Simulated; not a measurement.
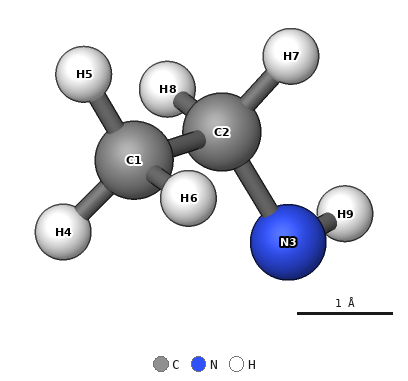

The structure as given in the input (ball-and-stick view, seen at a tilt; atoms are numbered from 1 in the order of the input).

# Nudged elastic band of C2H6N

System: C2H6N, multiplicity 2.
Method: UKS PBE0-D4/def2-SVP.

It belongs to a series of runs on one base structure; here: band between the two ends. Figures and captions count atoms from 1; the log counts them from 0 in places.

The input:
```yaml
crystal:
  periodic: [false, false, false]
  atoms:
    - { symbol: C, position_ang: [-0.555608, 0.653591, -0.584365] }
    - { symbol: C, position_ang: [0.396817, -0.326325, 0.074309] }
    - { symbol: "N", position_ang: [0.042083, -0.605794, 1.430088] }
    - { symbol: H, position_ang: [-1.581275, 0.255344, -0.577359] }
    - { symbol: H, position_ang: [-0.268733, 0.855463, -1.627493] }
    - { symbol: H, position_ang: [-0.565462, 1.607633, -0.036212] }
    - { symbol: H, position_ang: [1.439809, 0.059389, 0.026303] }
    - { symbol: H, position_ang: [0.440053, -1.272971, -0.50969] }
    - { symbol: H, position_ang: [0.740914, -1.272629, 1.787317] }
magnetization:
  spin_polarized: true
  initial_magnetization: 1
basis:
  gaussian: { orbitals: def2-SVP }
hamiltonian:
  xc: pbe0
  dispersion: d4
neb:
  order_check: false
  images: 5
  f_tol: 0.05
  max_iterations: 60
  final_atoms:
    - { symbol: C, position_ang: [-0.19068643, 0.92286713, -0.84241605] }
    - { symbol: C, position_ang: [0.39365818, -0.22845356, -0.11356813] }
    - { symbol: "N", position_ang: [-0.28095432, -0.45538319, 1.14995048] }
    - { symbol: H, position_ang: [-1.24073136, -0.7528185, 0.98413664] }
    - { symbol: H, position_ang: [-0.01661122, 1.05413406, -1.91289687] }
    - { symbol: H, position_ang: [-0.63311214, 1.74297365, -0.27075079] }
    - { symbol: H, position_ang: [1.46150178, -0.01438526, 0.1121667] }
    - { symbol: H, position_ang: [0.42501671, -1.11066641, -0.79336577] }
    - { symbol: H, position_ang: [0.17051681, -1.20456692, 1.66964178] }
  initial_path:
    images:
      - { positions_ang: [[-0.555608, 0.653591, -0.584365], [0.396817, -0.326325, 0.074309], [0.042083, -0.605794, 1.430088], [-1.581275, 0.255344, -0.577359], [-0.268733, 0.855463, -1.627493], [-0.565462, 1.607633, -0.036212], [1.439809, 0.059389, 0.026303], [0.440053, -1.272971, -0.50969], [0.740914, -1.272629, 1.787317]] }
      - { positions_ang: [[-0.54896437, 0.64943738, -0.63512499], [0.37499011, -0.31811367, 0.03415963], [-0.04034979, -0.60474859, 1.37544523], [-1.36600846, 0.16207441, -0.27462091], [-0.24354556, 0.87228756, -1.67487033], [-0.59742827, 1.61926382, -0.09039514], [1.41566382, 0.0845063, 0.02327301], [0.44487168, -1.24528054, -0.55781643], [0.64936885, -1.26572568, 1.78284793]] }
      - { positions_ang: [[-0.54232073, 0.64528376, -0.68588499], [0.35316322, -0.30990233, -0.00598974], [-0.12278259, -0.60370317, 1.32080246], [-1.15074193, 0.06880482, 0.02811718], [-0.21835812, 0.88911212, -1.72224766], [-0.62939454, 1.63089463, -0.14457829], [1.39151864, 0.10962361, 0.02024302], [0.44969036, -1.21759008, -0.60594286], [0.55782369, -1.25882236, 1.77837887]] }
      - { positions_ang: [[-0.5356771, 0.64113014, -0.73664498], [0.33133633, -0.301691, -0.04613911], [-0.20521538, -0.60265776, 1.2661597], [-0.93547539, -0.02446476, 0.33085527], [-0.19317068, 0.90593668, -1.76962499], [-0.66136081, 1.64252545, -0.19876143], [1.36737346, 0.13474091, 0.01721303], [0.45450904, -1.18989962, -0.65406929], [0.46627854, -1.25191903, 1.7739098]] }
      - { positions_ang: [[-0.42068021, 0.73504247, -0.771902], [0.35211028, -0.27727852, -0.06861545], [-0.2304617, -0.55356623, 1.22742329], [-1.03722738, -0.26724934, 0.54861573], [-0.13431753, 0.9553358, -1.81738228], [-0.65194459, 1.67600818, -0.22275789], [1.39874957, 0.08503219, 0.04886426], [0.44467826, -1.16348855, -0.70050145], [0.36769129, -1.236135, 1.7391538]] }
      - { positions_ang: [[-0.30568332, 0.8289548, -0.80715903], [0.37288423, -0.25286604, -0.09109179], [-0.25570801, -0.50447471, 1.18868689], [-1.13897937, -0.51003392, 0.76637618], [-0.07546438, 1.00473493, -1.86513957], [-0.64252837, 1.70949091, -0.24675434], [1.43012568, 0.03532347, 0.08051548], [0.43484748, -1.13707748, -0.74693361], [0.26910405, -1.22035096, 1.70439779]] }
      - { positions_ang: [[-0.19068643, 0.92286713, -0.84241605], [0.39365818, -0.22845356, -0.11356813], [-0.28095432, -0.45538319, 1.14995048], [-1.24073136, -0.7528185, 0.98413664], [-0.01661122, 1.05413406, -1.91289687], [-0.63311214, 1.74297365, -0.27075079], [1.46150178, -0.01438526, 0.1121667], [0.42501671, -1.11066641, -0.79336577], [0.17051681, -1.20456692, 1.66964178]] }
```

Hardware: 2 threads of Intel Xeon (Emerald Rapids), 16 GiB of memory available, shared host.

Run as:
```bash
dft run input.yaml --threads 2 --pin off --max-ram 3072MiB --backend cpu --events-out ev --progress --plain --runs-dir out
```

What the program printed:
```
Engine: dft, x86_64-unknown-linux-gnu
Functional definition: PBE0
  parameter a = 0.25
  parameter kappa = 0.804
  parameter beta = 0.06672455060314922
  exchange = (1 - a)*pbe_x(kappa = kappa, mu = beta*pi^2/3) + a*exact_x
  correlation = pbe_c(beta = beta)
823 factors; integrals over basis functions are off by at most 3.1e-4 eV
mean field evaluation 1: about -3648.0371 eV, gradient 3.1e1 eV
mean field evaluation 2: about -3647.0744 eV, gradient 3.4e1 eV
mean field evaluation 4: about -3652.9368 eV, gradient 7.7e-1 eV
mean field evaluation 8: about -3652.9638 eV, gradient 4.6e-2 eV
mean field evaluation 16: about -3652.9638 eV, gradient 3.0e-5 eV
mean field -3652.96377515 eV, -134.2439426691 hartree, gradient 3.0e-5 eV, S^2 0.753802; 0 other end points of the search recorded, 0 dependent functions left out
the calculation of the forces begins
reference -3652.96379740 eV, -134.2439434865 hartree; 13, 12 occupied and 59, 60 virtual orbitals, 823 factors
823 factors; integrals over basis functions are off by at most 1.3e-3 eV
mean field evaluation 32: about -3652.8355 eV, gradient 5.0e-5 eV
mean field -3652.83553386 eV, -134.2392298885 hartree, gradient 5.0e-5 eV, S^2 0.754645; 0 other end points of the search recorded, 0 dependent functions left out
[... from here on the field's lines of each further geometry are left out, up to the last ...]
NEB iter   1: max|band force component| = 5.698e0 eV/Å  barrier→ = 4.5911 eV  barrier← = 4.4645 eV  Δτ_max = 0.2000 Å  (234 SCF iters)
NEB iter   2: max|band force component| = 3.633e0 eV/Å  barrier→ = 3.1795 eV  barrier← = 3.0528 eV  Δτ_max = 0.2000 Å  (173 SCF iters)
NEB iter   3: max|band force component| = 1.271e0 eV/Å  barrier→ = 2.2572 eV  barrier← = 2.1306 eV  Δτ_max = 0.1979 Å  (170 SCF iters)
NEB iter   4: max|band force component| = 8.544e-1 eV/Å  barrier→ = 1.8226 eV  barrier← = 1.6960 eV  Δτ_max = 0.1990 Å  (168 SCF iters)
NEB iter   5: max|band force component| = 7.100e-1 eV/Å  barrier→ = 1.4172 eV  barrier← = 1.2905 eV  Δτ_max = 0.1965 Å  (164 SCF iters)
NEB iter   6: max|band force component| = 5.383e-1 eV/Å  barrier→ = 1.1511 eV  barrier← = 1.0245 eV  Δτ_max = 0.1963 Å  (166 SCF iters)
NEB iter   7: max|band force component| = 7.723e-1 eV/Å  barrier→ = 1.0346 eV  barrier← = 0.9080 eV  Δτ_max = 0.1004 Å  (157 SCF iters)
NEB iter   8: max|band force component| = 1.989e0 eV/Å  barrier→ = 1.0045 eV  barrier← = 0.8778 eV  CI = image 3  Δτ_max = 0.1007 Å  (162 SCF iters)
NEB iter   9: max|band force component| = 2.063e0 eV/Å  barrier→ = 1.1095 eV  barrier← = 0.9828 eV  CI = image 3  Δτ_max = 0.1997 Å  (162 SCF iters)
NEB iter  10: max|band force component| = 1.821e0 eV/Å  barrier→ = 1.5110 eV  barrier← = 1.3843 eV  CI = image 3  Δτ_max = 0.2000 Å  (158 SCF iters)
NEB iter  11: max|band force component| = 8.648e-1 eV/Å  barrier→ = 1.6122 eV  barrier← = 1.4856 eV  CI = image 3  Δτ_max = 0.1985 Å  (162 SCF iters)
NEB iter  12: max|band force component| = 1.050e0 eV/Å  barrier→ = 1.6217 eV  barrier← = 1.4951 eV  CI = image 3  Δτ_max = 0.1007 Å  (159 SCF iters)
NEB iter  13: max|band force component| = 1.177e0 eV/Å  barrier→ = 1.5968 eV  barrier← = 1.4702 eV  CI = image 3  Δτ_max = 0.0503 Å  (164 SCF iters)
NEB iter  14: max|band force component| = 2.795e-1 eV/Å  barrier→ = 1.5963 eV  barrier← = 1.4697 eV  CI = image 3  Δτ_max = 0.1008 Å  (161 SCF iters)
NEB iter  15: max|band force component| = 2.444e-1 eV/Å  barrier→ = 1.5960 eV  barrier← = 1.4694 eV  CI = image 3  Δτ_max = 0.1976 Å  (156 SCF iters)
NEB iter  16: max|band force component| = 3.192e-1 eV/Å  barrier→ = 1.5960 eV  barrier← = 1.4694 eV  CI = image 3  Δτ_max = 0.1004 Å  (148 SCF iters)
NEB iter  17: max|band force component| = 2.739e-1 eV/Å  barrier→ = 1.5960 eV  barrier← = 1.4694 eV  CI = image 3  Δτ_max = 0.0999 Å  (148 SCF iters)
NEB iter  18: max|band force component| = 2.825e-1 eV/Å  barrier→ = 1.5960 eV  barrier← = 1.4694 eV  CI = image 3  Δτ_max = 0.1006 Å  (148 SCF iters)
NEB iter  19: max|band force component| = 3.068e-1 eV/Å  barrier→ = 1.5960 eV  barrier← = 1.4694 eV  CI = image 3  Δτ_max = 0.1967 Å  (150 SCF iters)
NEB iter  20: max|band force component| = 3.610e-1 eV/Å  barrier→ = 1.5960 eV  barrier← = 1.4694 eV  CI = image 3  Δτ_max = 0.0998 Å  (151 SCF iters)
NEB iter  21: max|band force component| = 3.901e-1 eV/Å  barrier→ = 1.5960 eV  barrier← = 1.4694 eV  CI = image 3  Δτ_max = 0.0504 Å  (145 SCF iters)
NEB iter  22: max|band force component| = 3.399e-1 eV/Å  barrier→ = 1.5960 eV  barrier← = 1.4694 eV  CI = image 3  Δτ_max = 0.1006 Å  (148 SCF iters)
NEB iter  23: max|band force component| = 3.054e-1 eV/Å  barrier→ = 1.5960 eV  barrier← = 1.4694 eV  CI = image 3  Δτ_max = 0.2000 Å  (146 SCF iters)
NEB iter  24: max|band force component| = 3.478e-1 eV/Å  barrier→ = 1.5960 eV  barrier← = 1.4694 eV  CI = image 3  Δτ_max = 0.1973 Å  (140 SCF iters)
NEB iter  25: max|band force component| = 2.615e-1 eV/Å  barrier→ = 1.5960 eV  barrier← = 1.4694 eV  CI = image 3  Δτ_max = 0.1754 Å  (141 SCF iters)
NEB iter  26: max|band force component| = 3.533e-1 eV/Å  barrier→ = 1.5960 eV  barrier← = 1.4694 eV  CI = image 3  Δτ_max = 0.0456 Å  (144 SCF iters)
NEB iter  27: max|band force component| = 1.038e-1 eV/Å  barrier→ = 1.5960 eV  barrier← = 1.4694 eV  CI = image 3  Δτ_max = 0.0304 Å  (143 SCF iters)
the calculation of the forces begins
reference -3652.75746114 eV, -134.2363607688 hartree; 13, 12 occupied and 59, 60 virtual orbitals, 823 factors
824 factors; integrals over basis functions are off by at most 9.3e-4 eV
mean field -3651.36696693 eV, -134.1852610491 hartree, gradient 1.9e-5 eV, S^2 0.760134; 1 other end points of the search recorded, 0 dependent functions left out
the calculation of the forces begins
reference -3651.36698908 eV, -134.1852618631 hartree; 13, 12 occupied and 59, 60 virtual orbitals, 824 factors
NEB iter  28: max|band force component| = 3.190e-2 eV/Å  barrier→ = 1.5960 eV  barrier← = 1.4694 eV  CI = image 3  Δτ_max = 0.0000 Å  (284 SCF iters)
```

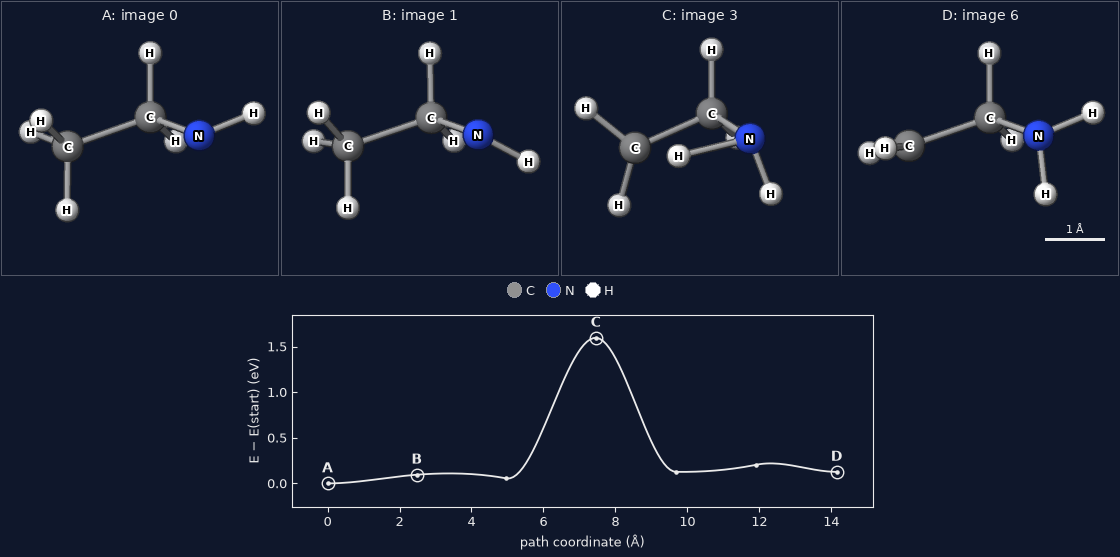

Images of the last band (counted from 0; ball-and-stick, seen at a tilt) above the energy along the path; the line is a cubic interpolation that uses the forces. The highest image is number 3, 1.596 eV above the start and 1.469 eV above the end (the climbing image); the end lies 0.127 eV above the start. The path is 14.15 Å long. The band converged in 28 iterations.

```
Total energy: -3651.45524436 eV, -134.1885051850 hartree
Atom 0 at    -0.438246     0.612385    -0.547509 Å, force     0.000000     0.000007     0.000003 eV/Å
Atom 1 at     0.723856    -0.192072    -0.033540 Å, force    -0.000000    -0.000002     0.000002 eV/Å
Atom 2 at    -0.015314    -0.559413     1.201159 Å, force    -0.000005    -0.000023    -0.000001 eV/Å
Atom 3 at    -0.871307     0.311351     0.737743 Å, force     0.000007    -0.000002    -0.000003 eV/Å
Atom 4 at    -1.098956     0.140324    -1.282889 Å, force     0.000006    -0.000004    -0.000006 eV/Å
Atom 5 at    -0.333775     1.700486    -0.629560 Å, force    -0.000005     0.000005     0.000001 eV/Å
Atom 6 at     1.611065     0.409341     0.213879 Å, force    -0.000003     0.000004    -0.000006 eV/Å
Atom 7 at     1.038116    -1.043690    -0.656233 Å, force    -0.000001    -0.000001     0.000003 eV/Å
Atom 8 at    -0.526842    -1.425013     0.979848 Å, force     0.000001     0.000016     0.000007 eV/Å
Dipole moment:    -0.047690    -0.113011    -0.305960 e Å
this run last wrote the band of iteration 28 to [file]
```

The last band as extended XYZ (Å, eV, eV/Å):
```
9
Properties=species:S:1:pos:R:3:forces:R:3 image=0 energy=-3653.05125
C    -0.5556    0.6536   -0.5844   -0.0055  -0.0032   0.0114
C     0.3968   -0.3263    0.0743    0.0140  -0.0070  -0.0024
N     0.0421   -0.6058    1.4301   -0.0096   0.0083  -0.0015
H    -1.5813    0.2553   -0.5774   -0.0030   0.0017  -0.0018
H    -0.2687    0.8555   -1.6275    0.0044  -0.0034   0.0021
H    -0.5655    1.6076   -0.0362   -0.0005   0.0002  -0.0008
H     1.4398    0.0594    0.0263   -0.0007  -0.0005   0.0000
H     0.4401   -1.2730   -0.5097   -0.0013   0.0027   0.0011
H     0.7409   -1.2726    1.7873    0.0022   0.0012  -0.0083
9
Properties=species:S:1:pos:R:3:forces:R:3 image=1 energy=-3652.95576
C    -0.5827    0.5591   -0.5898   -0.0039   0.0056  -0.0113
C     0.4206   -0.4033    0.0395   -0.0144   0.0016   0.0208
N     0.7277    0.0033    1.3809   -0.0251   0.0291  -0.0099
H    -0.9334    0.1767   -1.5589    0.0259   0.0176  -0.0650
H    -0.1415    1.5541   -0.7405    0.0200   0.0309   0.0343
H    -1.4578    0.6798    0.0654   -0.0400  -0.0307  -0.0161
H     1.3653   -0.3517   -0.5427   -0.0177  -0.0255  -0.0018
H     0.0593   -1.4450   -0.0606   -0.0346  -0.0083   0.0281
H     0.6311   -0.8194    1.9898    0.0899  -0.0202   0.0210
9
Properties=species:S:1:pos:R:3:forces:R:3 image=2 energy=-3652.99589
C    -0.5527    0.5120   -0.4862    0.0071   0.0022  -0.0016
C     0.6352   -0.3051    0.0101    0.0016   0.0069  -0.0016
N     0.6465   -0.6521    1.3977   -0.0266   0.0022  -0.0114
H    -1.4763   -0.0894   -0.5232    0.0231   0.0169   0.0524
H    -0.3680    0.9049   -1.4986   -0.0301  -0.0319   0.0087
H    -0.7334    1.3736    0.1762    0.0181   0.0144  -0.0328
H     1.5856    0.2059   -0.2301    0.0032   0.0074   0.0172
H     0.6881   -1.2595   -0.5614    0.0141   0.0077  -0.0042
H    -0.3365   -0.7366    1.6984   -0.0104  -0.0258  -0.0267
9
Properties=species:S:1:pos:R:3:forces:R:3 image=3 energy=-3651.45522
C    -0.4382    0.6124   -0.5475    0.0000   0.0000   0.0000
C     0.7239   -0.1921   -0.0335    0.0000   0.0000   0.0000
N    -0.0153   -0.5594    1.2012    0.0000   0.0000   0.0000
H    -0.8713    0.3114    0.7377    0.0000   0.0000   0.0000
H    -1.0990    0.1403   -1.2829    0.0000   0.0000   0.0000
H    -0.3338    1.7005   -0.6296    0.0000   0.0000   0.0000
H     1.6111    0.4093    0.2139    0.0000   0.0000   0.0000
H     1.0381   -1.0437   -0.6562    0.0000   0.0000   0.0000
H    -0.5268   -1.4250    0.9798    0.0000   0.0000   0.0000
9
Properties=species:S:1:pos:R:3:forces:R:3 image=4 energy=-3652.92452
C    -0.2746    0.7126   -0.8934   -0.0082   0.0052  -0.0308
C     0.5741   -0.0252    0.0825   -0.0041   0.0331   0.0073
N    -0.1086   -0.9252    0.9901   -0.0197  -0.0316   0.0143
H    -0.7852   -0.4079    1.5494    0.0103  -0.0029   0.0070
H    -1.3480    0.8332   -0.7166    0.0064   0.0006   0.0147
H     0.1703    1.2707   -1.7227    0.0124  -0.0111  -0.0002
H     1.1572    0.6956    0.6943    0.0023   0.0055  -0.0018
H     1.3535   -0.5943   -0.4601   -0.0023   0.0007  -0.0044
H    -0.6502   -1.6057    0.4594    0.0029   0.0005  -0.0060
9
Properties=species:S:1:pos:R:3:forces:R:3 image=5 energy=-3652.84643
C    -0.1784    1.0078   -0.7545    0.0165  -0.0233   0.0064
C     0.4545   -0.0963    0.0120    0.0109   0.0134  -0.0034
N    -0.4290   -0.6507    1.0240    0.0031  -0.0176   0.0038
H    -1.2141   -1.1255    0.5795    0.0142   0.0096   0.0208
H    -1.2262    0.9411   -1.0581   -0.0480   0.0006   0.0310
H     0.4236    1.8123   -1.1806    0.0263  -0.0028  -0.0396
H     1.3620    0.2845    0.5121   -0.0056   0.0129   0.0180
H     0.8337   -0.8591   -0.7164    0.0193   0.0121   0.0091
H     0.0624   -1.3604    1.5648   -0.0366  -0.0050  -0.0460
9
Properties=species:S:1:pos:R:3:forces:R:3 image=6 energy=-3652.92462
C    -0.1907    0.9229   -0.8424    0.0004  -0.0045   0.0012
C     0.3937   -0.2285   -0.1136   -0.0024   0.0044  -0.0036
N    -0.2810   -0.4554    1.1500   -0.0002  -0.0041   0.0078
H    -1.2407   -0.7528    0.9841    0.0031   0.0020  -0.0010
H    -0.0166    1.0541   -1.9129    0.0000   0.0007   0.0007
H    -0.6331    1.7430   -0.2708    0.0003   0.0000  -0.0010
H     1.4615   -0.0144    0.1122   -0.0016  -0.0019   0.0003
H     0.4250   -1.1107   -0.7934    0.0024   0.0007  -0.0022
H     0.1705   -1.2046    1.6696   -0.0021   0.0028  -0.0021
```

Key numbers:

- outcome: converged
- highest image above the start: 1.596 eV
- highest image above the end: 1.469 eV
- wall time: 3 min (CPU time 5.6 min)
- peak memory: 0.18 GiB

Notes:

Whether the highest image is a saddle point, and of what order, was not checked.
